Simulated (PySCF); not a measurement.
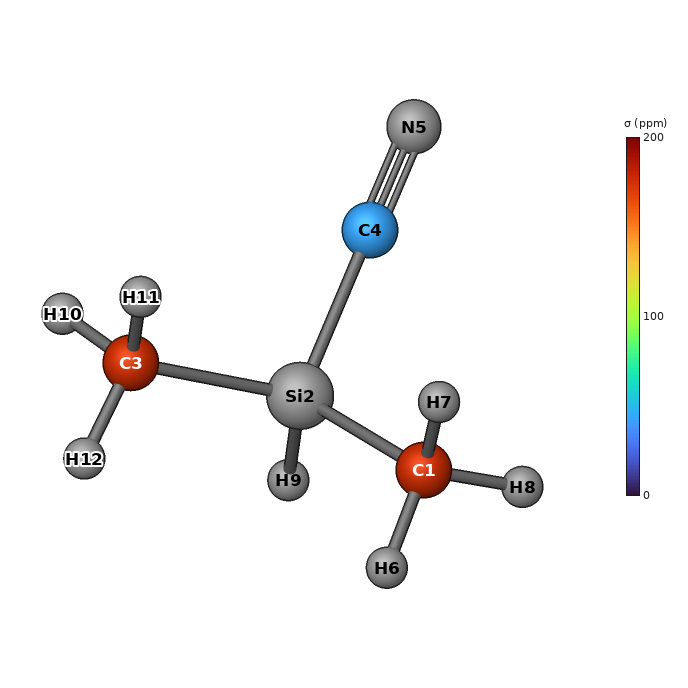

Atoms are coloured by their isotropic NMR shieldings (C only, the others grey). Computed geometry: PBE0-D3(BJ)/def2-SVP optimisation. No frequency run is at hand to confirm it as a minimum. Properties computed with GIAO WP04/pcSseg-2 NMR shielding, non-relativistic, gas phase (PySCF 2.14.0).

List the isotropic NMR shieldings of the C atoms.

```json
{"atom": "C1", "σ (ppm)": "174.9"}
{"atom": "C3", "σ (ppm)": "174.9"}
{"atom": "C4", "σ (ppm)": "43.7"}
```

Timing: the WP04/pcSseg-2 NMR shielding run behind this (12 atoms in its input) needed 37 s on one thread of Arm Neoverse V1, with a peak memory of 1.1 GiB. The host was shared, so the time is rough.
